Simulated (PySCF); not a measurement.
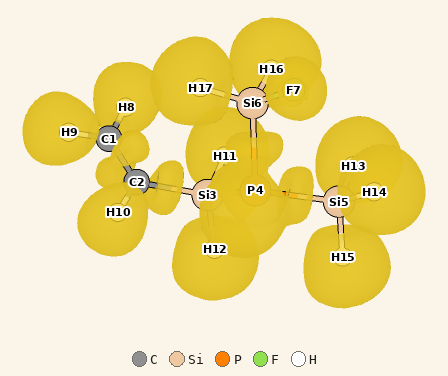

*C$_{2}$H$_{10}$FPSi$_{3}$ (SMILES C=C[SiH2]P([SiH3])[SiH2]F). Isosurface of the ELF at 0.75 (yellow), seen at a tilt. Core shells and regions of very low density are left out.*

Geometry: GFN2-xTB.

Computed with PBE0/pcSseg-1, SCF density, gas phase, non-relativistic (PySCF 2.14.0).

```xyz
17

C     3.0229    0.3711   -0.7661
C     2.2204   -0.6773   -0.6694
Si    0.8567   -0.8803    0.6094
P    -1.0614   -0.7174   -0.5308
Si   -2.6067   -0.8549    1.0708
Si   -1.0446    1.4565   -0.9558
F    -2.4877    1.8353   -1.5570
H     2.9717    1.1907   -0.0671
H     3.7702    0.4611   -1.5401
H     2.3161   -1.4695   -1.4032
H     0.9941    0.1329    1.6649
H     0.8738   -2.2193    1.2051
H    -2.3680    0.0761    2.1788
H    -3.8953   -0.5691    0.4481
H    -2.5506   -2.2282    1.5683
H    -0.9265    2.3490    0.1926
H    -0.0921    1.7554   -2.0131
```

### Where are the electrons localised?

The ELF exceeds this value in one region between bonded C–C atoms (shared pairs), one region between bonded C–Si atoms (shared pairs), ten regions around hydrogen nuclei, one region on P in which the atom's valence shell and bonds are merged and one region wrapped around F (its lone pairs, merged into a ring or cap).

Values along some short contacts:
C–C (1.32 Å): the ELF peaks at about 0.90 between the atoms; a short, multiple covalent bond. Si–F (1.61 Å): the ELF peaks at about 0.85 in the valence shell of F, 0.5 Å from its nucleus, and is about 0.50 at the midpoint.

Run time: the PBE0/pcSseg-1 NMR shielding run behind this (17 atoms in its input) needed 35 s of wall time on one thread of Arm Neoverse V2, with a peak memory of 0.89 GiB. The host was shared with other jobs.
